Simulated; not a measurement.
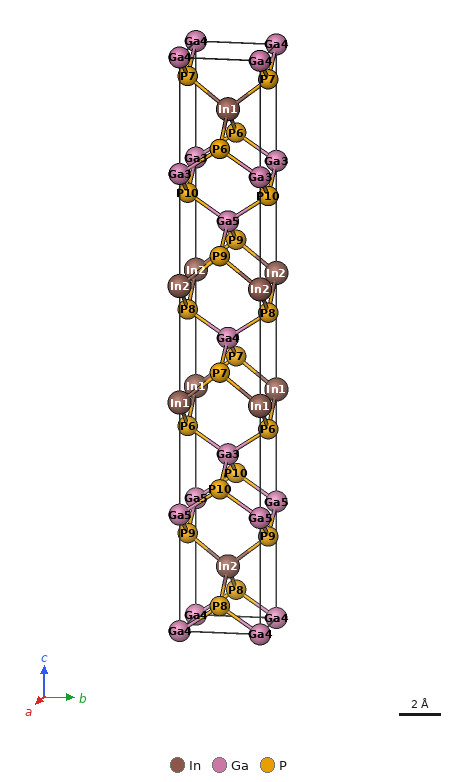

*The structure as given in the input (ball-and-stick view of the cell 2 times as large as that of the calculation, set on its symmetry axes, seen slightly off an axis; atoms are numbered from 1 in the order of the input). An atom can appear more than once, as a periodic image.*

Run report: In₂Ga₃P₅, phonon calculation

- system: In₂Ga₃P₅ (I-4m2, 10 atoms in the cell)
- method: DFT PBE, scalar-relativistic, plane waves, PAW

The structure was made by a generator, so it may or may not be a known phase.

**Input file**
```yaml
crystal:
  lattice:
    - [-2.0051907358, 2.0051907358, 14.3019522093]
    - [2.0051907358, -2.0051907358, 14.3019522093]
    - [2.0051907358, 2.0051907358, -14.3019522093]
  atoms:
    - { symbol: In, position: [0.3984517874, 0.3984517874, 0.0] }
    - { symbol: In, position: [0.6015482126, 0.6015482126, 0.0] }
    - { symbol: Ga, position: [0.7969645038, 0.7969645038, 0.0] }
    - { symbol: Ga, position: [0.0, 0.0, 0.0] }
    - { symbol: Ga, position: [0.2030354962, 0.2030354962, 0.0] }
    - { symbol: P, position: [0.3434466695, 0.8434466695, 0.5] }
    - { symbol: P, position: [0.9534571522, 0.4534571522, 0.5] }
    - { symbol: P, position: [0.5465428478, 0.0465428478, 0.5] }
    - { symbol: P, position: [0.1565533305, 0.6565533305, 0.5] }
    - { symbol: P, position: [0.75, 0.25, 0.5] }
basis:
  ecutwfc: 420
kpoints:
  mp_grid: { grid: [10, 10, 10] }
hamiltonian:
  xc: pbe
scf:
  occupations: { method: fixed }
output:
  eigenvalues: true
phonons:
  method: dfpt
  dielectric: true
  rigid_motions: translations
  eigenvectors: true
```

Hardware: 4 threads of Arm Neoverse V2, 256 GiB of memory available, shared host.

Run as:
```bash
dft run input.yaml --threads 4 --pin off --max-ram 8192MiB --backend cpu --events-out ev --progress --plain --runs-dir out
```

**The program's output**
```
Engine: dft, aarch64-unknown-linux-gnu
Pseudopotentials: kind: paw
Pseudopotential: In, paw, valence charge 13, recommended cutoff 420 eV (normal), In.paw
Pseudopotential: Ga, paw, valence charge 13, recommended cutoff 420 eV (normal), Ga.paw
Pseudopotential: P, paw, valence charge 5, recommended cutoff 420 eV (normal), P.paw
Functional definition: PBE
  parameter kappa = 0.804
  parameter beta = 0.06672455060314922
  exchange = pbe_x(kappa = kappa, mu = beta*pi^2/3)
  correlation = pbe_c(beta = beta)
Error: memory limit exceeded: the `dfpt response` phase of `zone-centre response` needs 11.88 GiB against the run's memory maximum of 8.00 GiB; largest carriers: field vectors 4.56 GiB, scf state 1.87 GiB, retained responses 1.56 GiB, fixed right-hand sides 1.52 GiB, response scratch 0.60 GiB; this run sums exchange and correlation at basis.xc_grid: 2, the cube of that many points for each of the dense grid. On files that bring a core charge, response scratch and ion tables hold fields on all of them; on others response scratch grows little with them; f_xc linearisation point stands on all of them where there is room: a lower basis.xc_grid, in every deck of a series, takes less, down to 1, the dense grid itself (not on a resume, whose deck is fixed; beside a core charge retained responses take more at 1), and moves the response's figures (dielectric, § Limitations, phonons.method, § Limitations, and basis.xc_grid in the input reference give some figures); where the plan of --dry-run lists this phase it prices a typed number (where the key is left out runs that use forces, runs that use the stress, dielectric runs by a finite field, finite-displacement phonons, runs of phonons.displacement_patterns under a GGA or a meta-GGA, phonons by method: dfpt, dielectric runs by the response, runs on support functions, runs on PAW files under a meta-GGA or a hybrid on one, runs at kind: all_electron or under a hybrid on a GGA, runs under a text's formulas of a gradient, and runs on PAW files that evaluate rPW86 or Becke's exchange or LYP's correlation can take a finer level, which can go by the root key accuracy; a number is taken as typed); with basis.ecutrho_ratio left out a phonons.method: dfpt run under a GGA can take a denser grid at level 1, and more memory; wavefunction blocks cannot be spilled: a `phonons` calculation is not among those that spill (`scf`, `evaluate`, and `md` and `relax` at a fixed cell)
with nothing else changed it takes a maximum of at least 11.88 GiB, with nothing to spare, and 13.07 GiB leaves up to a tenth: --max-ram 13.07GiB where that set the maximum, else more of the term that did, and with no share typed, where 13.07 GiB is over 0.88 of the host's memory or its container's limit, a share of 0.88 or more that holds the maximum too (--max-ram-frac F), where one does; The budget is ten elevenths of this run's memory maximum, which was set by `override`, `--max-ram`. Only more of that lifts it, as far as the next of its terms, where there is one: `probe`, the memory found free on the host or within its container's limit (plus what this process already holds); `hard-limit-fraction`, `--max-ram-frac`'s share of the host's memory or its container's limit, at most the whole. Or run on fewer --threads (every phase holds memory for each worker), or reduce the deck (k-points, bands, cutoff, basis.xc_grid; a resume cannot: its deck is fixed); --dry-run prints the memory plan (there is none under scf.eigensolver.kind: dense, nor of a phonons: deck that is refused for the q-mesh of its integrals; under relax.cell it leaves out what runs after the relaxation; the manual's page Python interface lists what else it leaves out, under The engine at run.memory_plan())
```

**What the run reported**

| quantity | value |
| --- | --- |
| outcome | refused by the program |
| space group (tolerance 0.01 Å) | I-4m2 (119) |

**Diagnosis**

The program refused the input: “memory limit exceeded: the `dfpt response` phase of `zone-centre response` needs 11.88 GiB against the run's memory maximum of 8.00 GiB; largest carriers: field vectors 4.56 GiB, scf state 1.87 GiB, retained responses 1.56 GiB, fixed right-hand sides 1.52 GiB, response scratch 0.60 GiB; this run sums exchange and correlation at basis.xc_grid: 2, the cube of that many points for each of the dense grid …”

Timing: the PBE phonon run behind this lasted 6.8 s of wall time on 4 threads of Arm Neoverse V2. The machine was shared, so the time is rough. The program was a development build.
